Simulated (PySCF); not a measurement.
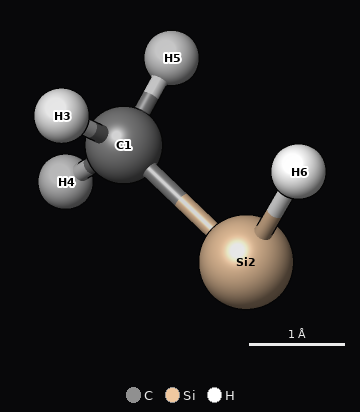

Fig. 1: The structure (ball-and-stick view, seen at a tilt; atoms are numbered from 1 in the order of the input).

# CH4Si: calculation of the molecule and its ions

The run: calculation of the molecule and its ions of CH4Si. Method and program: AGF2/DZVP, RHF (PySCF 2.14.0).

The geometry comes from this level: PBE0-D4/def2-TZVP.

Input file (run.py):
```python
import numpy
from pyscf import gto, scf
from pyscf import agf2

mol = gto.M(
    atom='''
C   -0.093500  -0.366000  -0.370300
Si   0.917300   0.209800   1.122300
H   -1.156900  -0.410100  -0.102200
H    0.215000  -1.335600  -0.763000
H   -0.024000   0.382000  -1.170800
H    0.142200   1.520000   1.284000
''',
    spin=0,
    max_memory=1860,
    basis='dzvp',
    verbose=4,
)

calc0 = scf.RHF(mol)
calc0 = calc0.newton()
calc0.kernel()

gf = agf2.AGF2(calc0)
gf.kernel()
e_tot = gf.e_tot
print('Final energy', e_tot)

e, vec = gf.eaagf2(nroots=3)
roots = numpy.atleast_1d(e) * 27.211386
print(roots)
```

Launched with:
```bash
OMP_NUM_THREADS=1 python run.py
```

The program's output:
```
PySCF version 2.14.0

[INPUT] num. atoms = 6
[INPUT] num. electrons = 24
[INPUT] charge = 0
[INPUT] spin (= nelec alpha-beta = 2S) = 0
[INPUT] symmetry False subgroup None
[INPUT] Mole.unit = angstrom
[INPUT] Symbol           X                Y                Z      unit          X                Y                Z       unit  Magmom
[INPUT]  1 C     -0.093500000000  -0.366000000000  -0.370300000000 AA   -0.176689392647  -0.691639761591  -0.699765583926 Bohr   0.0
[INPUT]  2 Si     0.917300000000   0.209800000000   1.122300000000 AA    1.733445774064   0.396464540934   2.120839629599 Bohr   0.0
[INPUT]  3 H     -1.156900000000  -0.410100000000  -0.102200000000 AA   -2.186224153509  -0.774976683684  -0.193130009931 Bohr   0.0
[INPUT]  4 H      0.215000000000  -1.335600000000  -0.763000000000 AA    0.406291116781  -2.523918211969  -1.441861033043 Bohr   0.0
[INPUT]  5 H     -0.024000000000   0.382000000000  -1.170800000000 AA   -0.045353426990   0.721875379584  -2.212491346641 Bohr   0.0
[INPUT]  6 H      0.142200000000   1.520000000000   1.284000000000 AA    0.268719054913   2.872383709339   2.426408343942 Bohr   0.0

nuclear repulsion = 48.6036936811429
number of shells = 22
number of NR pGTOs = 90
number of NR cGTOs = 40
basis = dzvp
ecp = {}

******** <class 'pyscf.soscf.newton_ah.SecondOrderRHF'> ********
method = SecondOrderRHF
initial guess = minao
damping factor = 0
level_shift factor = 0
DIIS = <class 'pyscf.scf.diis.CDIIS'>
diis_start_cycle = 1
diis_space = 8
diis_damp = 0
SCF conv_tol = 1e-09
SCF conv_tol_grad = None
SCF max_cycles = 50
direct_scf = True
direct_scf_tol = 1e-13
******** <class 'pyscf.scf.hf.RHF'> Newton solver flags ********
SCF tol = 1e-09
conv_tol_grad = None
max. SCF cycles = 50
direct_scf = True
direct_scf_tol = 1e-13
max_cycle_inner = 12
max_stepsize = 0.05
ah_start_tol = 1e+09
ah_level_shift = 0
ah_conv_tol = 1e-12
ah_lindep = 1e-14
ah_start_cycle = 1
ah_max_cycle = 40
ah_grad_trust_region = 2.5
kf_interval = 4
kf_trust_region = 5
canonicalization = True
Set conv_tol_grad to 3.16228e-05
Initial guess from minao.
  HOMO = -0.191219804015546  LUMO = -0.0536838344183015  gap/eV = 3.74254
Initial guess E= -328.985332126013  |g|= 0.190865
macro= 0  E= -329.004011353689  delta_E= -0.0186792  |g|= 0.0180812  3 KF 9 JK
macro= 1  E= -329.004011427955  delta_E= -7.42659e-08  |g|= 1.9908e-05  2 KF 6 JK
macro= 2  E= -329.004011427955  delta_E= 5.68434e-13  |g|= 3.61856e-06  1 KF 2 JK
Canonicalize SCF orbitals
macro X = 3  E=-329.004011427955  |g|= 3.61856e-06  total 7 KF 21 JK
converged SCF energy = -329.004011427955

******** <class 'pyscf.agf2.ragf2.RAGF2'> ********
conv_tol = 1e-07
conv_tol_rdm1 = 1e-08
conv_tol_nelec = 1e-06
max_cycle = 50
max_cycle_outer = 20
max_cycle_inner = 50
weight_tol = 1e-11
diis = 1
diis_space = 8
diis_min_space = 1
fock_diis_space = 6
fock_diis_min_space = 1
os_factor = 1
ss_factor = 1
damping = 0
nmo = 40
nocc = 12
E(init) = -329.1830074091981  E_corr(init) = -0.1789959812435151
fock converged = True  chempot = -0.153561523  dN = -9.66e-11  |ddm| = 3.3e-09
cycle =   1  E(RAGF2) = -329.211874372656  E_corr(RAGF2) = -0.207862944701617  dE = -329.211874
E_1b = -328.860609139915  E_2b = -0.351265232741141
IP = 0.304502642962407  EA = -0.00262040401380923
fock converged = True  chempot = -0.15421573  dN = 2.44e-10  |ddm| = 3.38e-09
cycle =   2  E(RAGF2) = -329.221912409138  E_corr(RAGF2) = -0.217900981183334  dE = -0.0100380365
E_1b = -328.871179760147  E_2b = -0.350732648990957
IP = 0.306703329750126  EA = -0.00172813022317143
fock converged = True  chempot = -0.154160352  dN = 1.45e-10  |ddm| = 6.39e-09
cycle =   3  E(RAGF2) = -329.222115020116  E_corr(RAGF2) = -0.218103592161867  dE = -0.000202610979
E_1b = -328.8713227202  E_2b = -0.350792299916774
IP = 0.307407275339857  EA = -0.000913428894661672
fock converged = True  chempot = -0.154167965  dN = 2.43e-08  |ddm| = 8e-09
cycle =   4  E(RAGF2) = -329.222064404543  E_corr(RAGF2) = -0.218052976588069  dE = 5.06155738e-05
E_1b = -328.871278267032  E_2b = -0.350786137510774
IP = 0.307417446992264  EA = -0.000918483634031788
fock converged = True  chempot = -0.154166884  dN = -1.06e-08  |ddm| = 6.73e-09
cycle =   5  E(RAGF2) = -329.222067473157  E_corr(RAGF2) = -0.218056045202786  dE = -3.06861472e-06
E_1b = -328.871280953126  E_2b = -0.350786520031681
IP = 0.307413908632276  EA = -0.000919858442443651
fock converged = True  chempot = -0.154166955  dN = 1.06e-09  |ddm| = 7.74e-09
cycle =   6  E(RAGF2) = -329.222067532424  E_corr(RAGF2) = -0.218056104469213  dE = -5.92664264e-08
E_1b = -328.871281023892  E_2b = -0.350786508531461
IP = 0.307413926403613  EA = -0.000919983568394674
RAGF2 converged
E(RAGF2) = -329.2220675324238  E_corr = -0.2180561044692126
IP = 0.3074139264036133  EA = -0.0009199835683946743
Quasiparticle gap = 0.3064939428352186
Final energy -329.22206753242375
EA energy level 0 E = -0.0009199835683946743  QP weight = 0.980042
EA energy level 1 E = 0.1127292916192406  QP weight = 0.986471
EA energy level 2 E = 0.173116687327628  QP weight = 0.990871
[-0.02503403  3.06752027  4.710745  ]
```

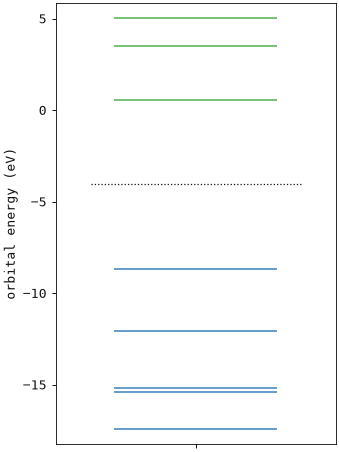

Fig. 2: Orbital energies near the frontier; the dotted line parts filled from empty levels, and levels within 0.02 eV of each other stand side by side. Highest filled −8.68 eV, lowest empty 0.56 eV, 9.24 eV apart.

Summary:

- outcome: converged
- total energy: −329.222068 hartree
- SCF energy: −329.004011 hartree
- correlation energy: −0.218056 hartree
- basis functions: 40
- HOMO: −8.68 eV
- LUMO: 0.56 eV
- dipole moment: 1.03 D
- hardware: 1 thread of Intel Xeon @ 2.70GHz, 189 GiB of memory available, shared host
- wall time: 6 s
- peak memory: 0.22 GiB

Notes:

Settings chosen away from the usual ones: tied set to false; solver set to newton (from DIIS).
